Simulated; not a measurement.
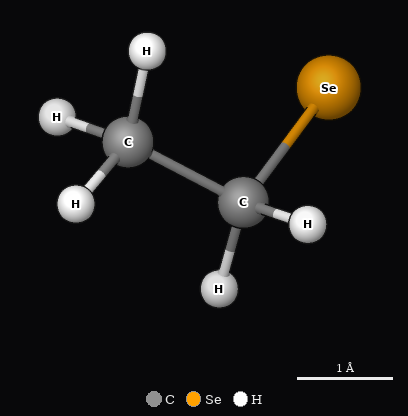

C₂H₅Se (multiplicity 2) (coarse preliminary run), before the relaxation. The picture is a ball-and-stick view, seen at a tilt.

The start comes from a force field.

These are results of UKS PBE-D4/def2-SVP, not measurements.

Input file:
```yaml
crystal:
  periodic: [false, false, false]
  atoms:
    - {symbol: C, position_ang: [-0.388800, 0.545800, -0.311500]}
    - {symbol: C, position_ang: [0.234600, -0.652700, 0.239100]}
    - {symbol: Se, position_ang: [1.954000, -0.192700, 0.951500]}
    - {symbol: H, position_ang: [-1.358600, 0.330600, -0.737500]}
    - {symbol: H, position_ang: [0.182800, 1.017800, -1.155100]}
    - {symbol: H, position_ang: [-0.573500, 1.363500, 0.476600]}
    - {symbol: H, position_ang: [0.391300, -1.403100, -0.560000]}
    - {symbol: H, position_ang: [-0.349600, -1.066200, 1.041200]}
basis:
  gaussian: {orbitals: def2-SVP}
magnetization: {spin_polarized: true, initial_magnetization: 1}
hamiltonian: {xc: pbe, dispersion: d4}
relax: {f_tol: 0.03, max_steps: 200}
```

What does the optimiser find from here?

Answer. Se3 moves most after the best rigid fit: 0.14 Å. Largest moves by element: Se 0.14 Å, C 0.08 Å, H 0.07 Å. Near-neighbour distances that change, for instance: C1–C2 1.459 → 1.523 Å, C1–H6 1.151 → 1.108 Å, C2–Se3 1.917 → 1.959 Å, C1–H4 1.081 → 1.111 Å. Bond angles that change, for instance: C1–C2–Se3 109.0° → 115.7°, H7–C2–H8 110.8° → 105.0°, H4–C1–H5 104.1° → 108.0°. Over 5 geometry steps the energy falls by 22.6 kJ/mol. The largest force component goes from 3.1 to 0.016 eV/Å.

History of the run:

```
step  E − E(0), kJ/mol  largest force component, eV/Å
   0              0.00                         3.0540
   1            -17.00                         1.0850
   2            -17.25                         0.6634
   3            -22.46                         0.1429
   4            -22.56                         0.0863
   5            -22.59                         0.0157
```

Final geometry:

```xyz
8

C    -0.4365    0.6028   -0.3423
C     0.2654   -0.6172    0.2388
Se    2.0383   -0.2928    1.0055
H    -1.4300    0.3247   -0.7557
H     0.1590    1.0573   -1.1588
H    -0.5941    1.3820    0.4297
H     0.4175   -1.4159   -0.5209
H    -0.3274   -1.0979    1.0480
```

The end point in the same view:

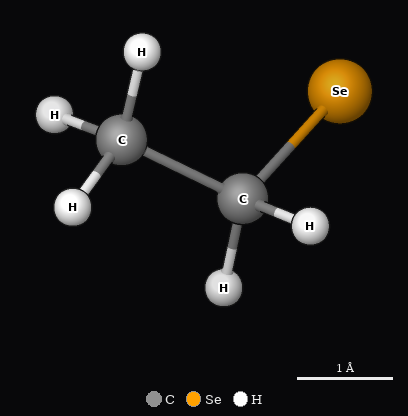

Time and hardware: a run of the calculation behind this (8 atoms in its input) needed 19 s of wall time on 4 threads of Arm Neoverse V2. The command was `dft run in.yaml --threads 4 --pin off --events-out ev --progress --plain --max-ram 10444MiB`. The host was shared, and the program was a development build.
